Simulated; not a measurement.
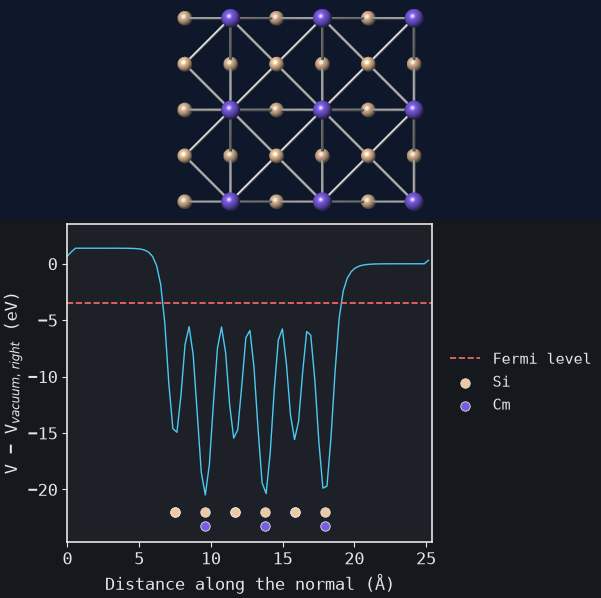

Plane-averaged electrostatic potential energy of an electron across the slab; circles at the bottom mark the heights of the atoms. The structure is drawn too.

The input:

```
crystal:
  lattice:
    - [4.1774266154, 0.0, 0.0]
    - [0.0, 4.1774266154, 0.0]
    - [0.0, 0.0, 25.4435665385]
  atoms:
    - { symbol: Si, position: [0.5, 0.0, 0.2947699957] }
    - { symbol: Si, position: [0.0, 0.5, 0.2947699957] }
    - { symbol: Cm, position: [0.0, 0.0, 0.3768619974], spin: 7.36 }
    - { symbol: Si, position: [0.5, 0.5, 0.3768619974] }
    - { symbol: Si, position: [0.5, 0.0, 0.4589539991] }
    - { symbol: Si, position: [0.0, 0.5, 0.4589539991] }
    - { symbol: Cm, position: [0.0, 0.0, 0.5410460009], spin: 7.36 }
    - { symbol: Si, position: [0.5, 0.5, 0.5410460009] }
    - { symbol: Si, position: [0.5, 0.0, 0.6231380026] }
    - { symbol: Si, position: [0.0, 0.5, 0.6231380026] }
    - { symbol: Cm, position: [0.0, 0.0, 0.7052300043], spin: 7.36 }
    - { symbol: Si, position: [0.5, 0.5, 0.7052300043] }
basis:
  ecutwfc: 420
kpoints:
  mp_grid: { grid: [7, 7, 1] }
hamiltonian:
  xc: pbe
  hubbard: { sites: [{ species: Cm, l: f, u_eff: 4.0 }] }
scf:
  occupations: { method: gaussian, width: 0.1 }
  lower_state_search: "off"
output:
  forces: true
  eigenvalues: true
  hubbard: { sites: [{ species: Cm, l: f }] }
  populations: true
  write_density: true
  write_potential: true
  elf: true
  volumetric_format: npy
magnetization:
  spin_polarized: true
efield:
  axis: 3
  dipole_correction: true
  ramp_width: 0.04
```

Run as:
```bash
dft run input.yaml --threads 4 --pin off --max-ram 10240MiB --backend cpu --events-out ev --progress --plain --runs-dir out
```

### Read off the work function of each face.

The work function is 3.45 eV at the right face and 4.83 eV at the left.

### How thick are slab and vacuum?

The outermost atoms are 10.4 Å apart, which leaves 15.0 Å of vacuum in a cell 25.4 Å high.

### Do the two faces differ, and what does that say about the slab's dipole?

The vacuum level is 1.38 eV higher at the left than at the right, so the slab carries a dipole along its normal; the ramp in the vacuum, at or near the edge of the plot, is the dipole correction that keeps each side flat.

The run may have settled in a state above the lowest, so this need not be the ground state. The atoms aren't at rest in this cell (largest force 1.0 eV/Å), so the relaxed material can differ. Spin-orbit coupling is left out, which matters for Cm.

Cost: the PBE+U single point behind this (12 atoms in its input) took 23 s of wall time on 4 threads of Intel Xeon 6975P-C (Granite Rapids), with a peak memory of 1.4 GiB. The host was shared with other jobs. The program was a development build.
